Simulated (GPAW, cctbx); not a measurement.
# Where the spherical-atom model fails for Be₂B

Be₂B in the cubic space group Fm3̄m; a = 4.582 Å. X-ray intensities were simulated from a density by PBE in GPAW (a 550 eV cutoff and 9 × 9 × 9 k-points), with known thermal motion and noise (60,000 counts for the strongest reflection, and 1.5 % on top), and then refined in cctbx with spherical atoms, as is usual. The goodness of fit tells how far the misfit exceeds the noise, for three ranges of the data; d is the spacing of the reflecting planes.

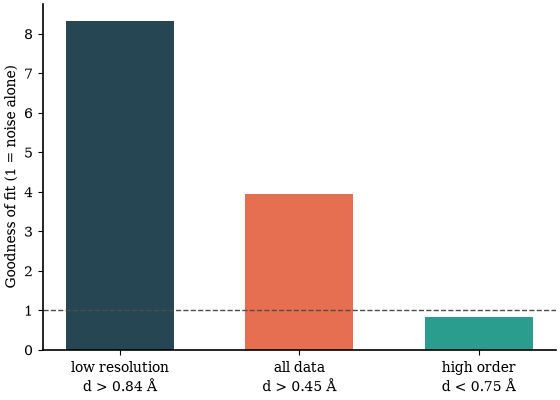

With the low-resolution data alone the goodness of fit is 8.3, with the high-order data 0.8. The shared and shifted outer electrons show at low angles; at high angles the cores do nearly all of the scattering, and they stay spherical. In all three fits the displacement parameters stay within 5 % or three standard uncertainties of the true ones.

| data | unique reflections | goodness of fit | R1 (%) |
| --- | --- | --- | --- |
| low resolution | 11 | 8.34 | 1.68 |
| all data | 46 | 3.94 | 0.94 |
| high order | 31 | 0.82 | 0.20 |

Whether Be₂B takes this structure at room conditions isn't tested here.

Run times and hardware (Be2B), all on 1 thread of Intel Xeon at 2.80GHz (Skylake/Cascade Lake), shared host:

| program | run | level | atoms | k-mesh | cutoff | runs | wall time |
| --- | --- | --- | --- | --- | --- | --- | --- |
| GPAW | SCF and density | PBE | 3 | 9×9×9 | 550 eV | 1 | 17 s |
| cctbx | simulated reflections | – | – | – | – | 1 | 0.41 s |
| cctbx | refinement | – | – | – | – | 3 | 0.57 to 0.69 s each |

Each time is that of one step. Some steps read the files of earlier runs, which need not all be listed here.
